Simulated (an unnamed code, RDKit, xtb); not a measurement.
# C5H7F2NS: which of the isomers drawn lies lowest?, part 2 of 2

A sample of isomers of C5H7F2NS is drawn. Aim: find which of them has the lowest free energy at 298.15 K, then its properties. The sample is small against all isomers, and the most stable one of this formula need not be in it.

xtb, the unnamed code and PySCF; isolated molecules.

**10. c335a at MP2/def2-TZVPP**

The input, input.yaml:

```yaml
crystal:
  periodic: [false, false, false]
  atoms:
    - {symbol: C, position_ang: [-2.022257, 1.260043, -1.404434]}
    - {symbol: C, position_ang: [-1.861567, 0.750602, 0.031508]}
    - {symbol: C, position_ang: [-0.387929, 0.644240, 0.486110]}
    - {symbol: C, position_ang: [-0.015266, -0.821647, 0.196233]}
    - {symbol: C, position_ang: [-1.343708, -1.567946, 0.188873]}
    - {symbol: F, position_ang: [-1.284662, 0.497923, -2.267044]}
    - {symbol: F, position_ang: [-3.337354, 1.159693, -1.772770]}
    - {symbol: "N", position_ang: [-2.324061, -0.621001, 0.157576]}
    - {symbol: S, position_ang: [-1.577581, -3.201862, 0.193958]}
    - {symbol: H, position_ang: [-1.704363, 2.323454, -1.515040]}
    - {symbol: H, position_ang: [-2.454774, 1.434367, 0.677020]}
    - {symbol: H, position_ang: [-0.333113, 0.850116, 1.572937]}
    - {symbol: H, position_ang: [0.263673, 1.379144, -0.025605]}
    - {symbol: H, position_ang: [0.680187, -1.266809, 0.931465]}
    - {symbol: H, position_ang: [0.442722, -0.945600, -0.806409]}
    - {symbol: H, position_ang: [-3.298098, -0.892026, 0.005501]}
basis:
  gaussian:
    orbitals: def2-TZVPP
correlation:
  method: mp2
  frozen_orbitals: {F: 1, S: 5, C: 1, H: 0, "N": 1}
```

Launch:

```bash
$ dft run input.yaml --threads 4 --pin off --max-ram 7830MiB --events-out events.jsonl --progress --plain --runs-dir runs
```

The log of the run:

```text
Warning: RAYON_NUM_THREADS=4 ignored (pool sized by the plan → 4); use --threads N
Functional definition: HF
  name "HF"
  exchange = exact_x
  correlation = 0
2372 factors; integrals over basis functions are off by at most 1.2e-3 eV
mean field evaluation 1: about -22973.5089 eV, gradient 4.5e1 eV
mean field evaluation 2: about -22973.9490 eV, gradient 4.6e1 eV
mean field evaluation 4: about -22979.0876 eV, gradient 5.8e0 eV
mean field evaluation 8: about -22979.1944 eV, gradient 4.3e-1 eV
mean field evaluation 16: about -22979.1954 eV, gradient 1.8e-6 eV
mean field -22979.19543245 eV, -844.4698562843 hartree, gradient 1.8e-6 eV, S^2 0.000000; 0 other end points of the search recorded, 0 dependent functions left out
13 core orbitals not correlated: weight in the atoms' cores, before any rotation towards them, 1.000 or more for the frozen orbitals, at most 0.000 for the correlated occupied ones
reference -22979.19543245 eV, -844.4698562843 hartree; 26, 26 occupied and 349, 349 virtual orbitals, 2372 factors
second order -45.99123998 eV of doubles, -0.00000000 eV of singles
Total energy: -23025.18667242 eV, -846.1600031794 hartree
```

Wall time 19 s (4 threads of Arm Neoverse V1, shared host); peak memory 1.8 GiB.

**11. c504c at CCSD(T)/def2-SVP**

The input, input.yaml:

```yaml
crystal:
  periodic: [false, false, false]
  atoms:
    - symbol: C
      position_ang: [-1.796722, 1.034148, -2.085850]
    - symbol: C
      position_ang: [-1.553568, 0.352804, -0.793640]
    - symbol: C
      position_ang: [-0.315326, 0.133873, -0.304098]
    - symbol: C
      position_ang: [0.055384, -0.539666, 0.982055]
    - symbol: C
      position_ang: [-1.072756, -1.049830, 1.862703]
    - symbol: F
      position_ang: [-1.835294, -1.974568, 1.195800]
    - symbol: F
      position_ang: [-1.904303, -0.025087, 2.236803]
    - symbol: "N"
      position_ang: [-3.112504, 1.156990, -2.399533]
    - symbol: S
      position_ang: [-0.600316, 1.614189, -3.098004]
    - symbol: H
      position_ang: [-3.848647, 0.806664, -1.784909]
    - symbol: H
      position_ang: [-3.363506, 1.617002, -3.275174]
    - symbol: H
      position_ang: [-2.440339, 0.021200, -0.228950]
    - symbol: H
      position_ang: [0.520444, 0.497566, -0.932304]
    - symbol: H
      position_ang: [0.728036, -1.399921, 0.765628]
    - symbol: H
      position_ang: [0.672985, 0.154371, 1.595438]
    - symbol: H
      position_ang: [-0.690342, -1.532564, 2.792164]
basis:
  gaussian:
    orbitals: def2-SVP
correlation:
  method: ccsd_t
  frozen_orbitals: {F: 1, S: 5, C: 1, H: 0, "N": 1}
```

Launch:

```bash
$ dft run input.yaml --threads 4 --pin off --max-ram 7830MiB --events-out events.jsonl --progress --plain --runs-dir runs
```

The log of the run, shortened:

```text
Warning: RAYON_NUM_THREADS=4 ignored (pool sized by the plan → 4); use --threads N
Functional definition: HF
  name "HF"
[...]
1656 factors; integrals over basis functions are off by at most 1.1e-3 eV
[...]
mean field -22960.61451040 eV, -843.7870199939 hartree, gradient 3.6e-6 eV, S^2 0.000000; 1 other end points of the search recorded, 0 dependent functions left out; unrestricted orbitals would lower it
13 core orbitals not correlated: weight in the atoms' cores, before any rotation towards them, 1.000 or more for the frozen orbitals, at most 0.000 for the correlated occupied ones
reference -22960.61451040 eV, -843.7870199939 hartree; 26, 26 occupied and 126, 126 virtual orbitals, 1656 factors
second order -36.09804130 eV of doubles, -0.00000000 eV of singles
cycle   1  -36.67639517 eV  change   -5.8e-1 eV  update   1.5e-1
[...]
cycle  10  -37.84721242 eV  change    2.2e-5 eV  update   5.8e-5
perturbative correction -1.23580572 eV, -0.0454150227 hartree
Total energy: -22999.69752854 eV, -845.2232944191 hartree
```

Run time: 1.8 min. Hardware: 4 threads of Arm Neoverse V1, shared host; peak memory 2 GiB.

For c504c the log finds that unrestricted Hartree-Fock orbitals lie lower, a sign to watch the closed-shell reference there.

**12. The ranking**

Energies in kcal/mol from c335a; G adds the thermal terms to the CCSD(T)/def2-SVP + MP2/def2-TZVPP - MP2/def2-SVP energy. The columns left of the relaxed level are at the tight-binding geometries.

```tsv
label	SMILES	spin	r2SCAN-D4/def2-SVP	PBE-D3(BJ)/def2-SVP	HF/def2-SVP	MP2/def2-SVP	CCSD(T)/def2-SVP + MP2/def2-TZVPP - MP2/def2-SVP	G	share at equilibrium	T1
c335a	FC(F)[C@@H]1CCC(=S)N1	singlet	0.0	0.0	0.0	0.0	0.0	0.0	100.0 %	0.015
c504c	NC(=S)/C=C/CC(F)F	singlet	15.8	14.9	13.7	17.9	14.1	10.9	< 0.1 %	0.016
c335at	[F][CH]([F])[CH]1[CH2][CH2][C]([S])[NH]1 ‡	triplet	75.2	64.6	48.3	70.7	67.8	66.7	< 0.1 %	0.018
```

‡ marks the bonded skeleton alone, with all bonds drawn single: no Lewis structure was assigned that passes a check against the bond lengths.

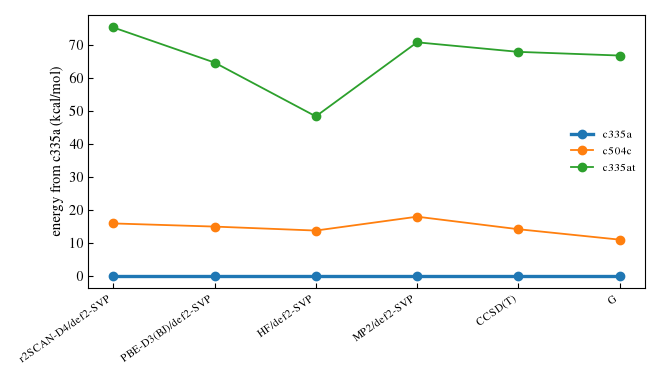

The finalists at each level, measured from c335a.

Lowest found: c335a, `FC(F)[C@@H]1CCC(=S)N1`, a singlet. Bond lengths: C1–C2 1.532 Å, C2–C3 1.546 Å, C3–C4 1.540 Å, C4–C5 1.524 Å, C1–F6 1.367 Å, C1–F7 1.369 Å, C2–N8 1.453 Å, C5–N8 1.363 Å, C5–S9 1.651 Å, C1–H10 1.115 Å, C2–H11 1.112 Å, C3–H12 1.108 Å, C3–H13 1.107 Å, C4–H14 1.106 Å, C4–H15 1.109 Å, N8–H16 1.022 Å. Some angles: C1–C2–C3 113.5°, C1–C2–N8 111.2°, C3–C2–N8 102.3°, C2–C1–F6 110.5°, C2–C1–F7 109.2°, F6–C1–F7 107.9°, C2–C3–C4 103.9°, C3–C4–C5 104.8°, C4–C5–N8 106.7°, C4–C5–S9 127.5°.

```xyz
16

C    -2.0223    1.2600   -1.4044
C    -1.8616    0.7506    0.0315
C    -0.3879    0.6442    0.4861
C    -0.0153   -0.8216    0.1962
C    -1.3437   -1.5679    0.1889
F    -1.2847    0.4979   -2.2670
F    -3.3374    1.1597   -1.7728
N    -2.3241   -0.6210    0.1576
S    -1.5776   -3.2019    0.1940
H    -1.7044    2.3235   -1.5150
H    -2.4548    1.4344    0.6770
H    -0.3331    0.8501    1.5729
H     0.2637    1.3791   -0.0256
H     0.6802   -1.2668    0.9315
H     0.4427   -0.9456   -0.8064
H    -3.2981   -0.8920    0.0055
```

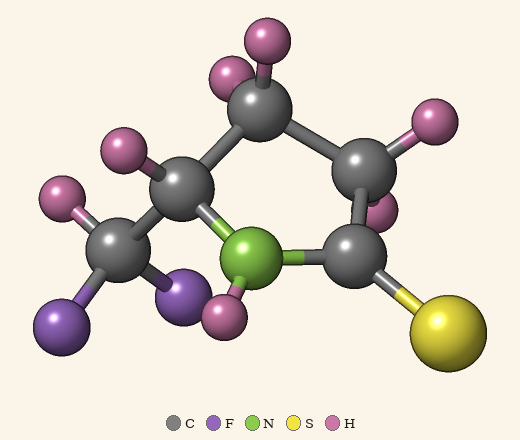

The lowest structure found, seen from a chosen angle (carbon grey, fluorine purple, nitrogen green, sulfur yellow, hydrogen pink).

**13. Summary of results**

This closing draws on all 2 parts.

| quantity | value |
| --- | --- |
| lowest structure found | FC(F)[C@@H]1CCC(=S)N1, singlet |
| next finalist | NC(=S)/C=C/CC(F)F, singlet, 10.9 kcal/mol higher in G |
| share at equilibrium, among the finalists | 100.0 % |
| funnel | 19 starts, 19 minima at GFN2-xTB, 6 screening runs, 3 relaxed, 3 ranked |

What this shows: `FC(F)[C@@H]1CCC(=S)N1` comes out lowest. Among the finalists first place is clear (10.9 kcal/mol); structures outside the list aren't covered. r2SCAN-D4/def2-SVP, PBE-D3(BJ)/def2-SVP, HF/def2-SVP and MP2/def2-SVP already put its bonding pattern lowest among the structures in one piece. 3 minima inside the window were never screened. The search is not exhaustive (a finite list of starts, one conformer a finalist), so a lower isomer can't be ruled out. Only 5 drawn patterns were tried, so whole families of isomers are missing, and the result ranks this sample alone.
